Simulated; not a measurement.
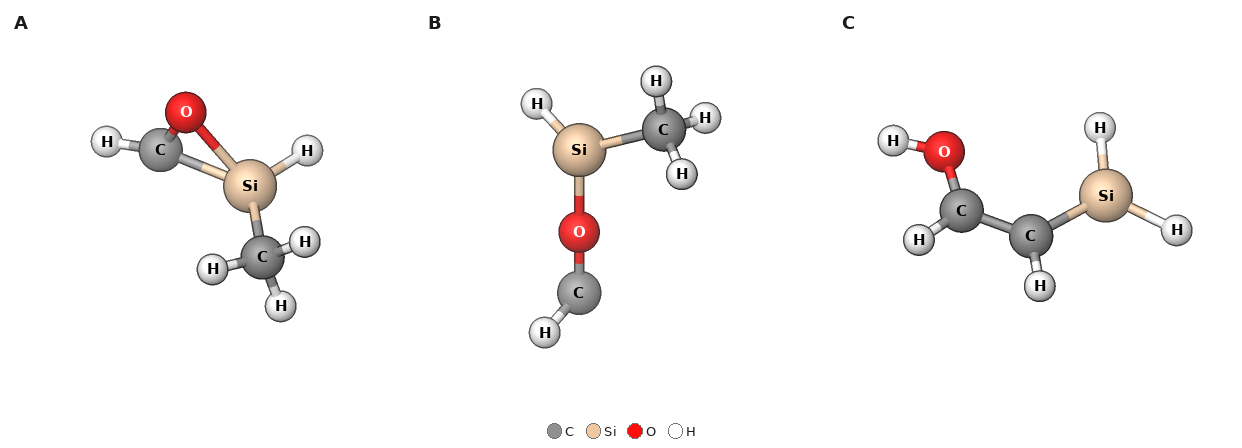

3 stationary structures of one formula. State: charge +1, singlet. Geometries: PBE-D4/def2-SVP. Electronic energies: PBE-D4/def2-SVP, without zero-point energy. No frequency run is at hand to confirm each as a minimum. Each is one conformer, not always the lowest.

**Rank them by energy, lowest first.**

C is lowest; A lies 0.211 eV above it, B lies 2.102 eV above it.

Time and hardware: 3 timed runs behind this (inputs of 9 atoms) needed 15 to 28 s of wall time each, on 2 threads of AMD EPYC 9R45 or Arm Neoverse V1. The hosts were shared, and the program was a development build.
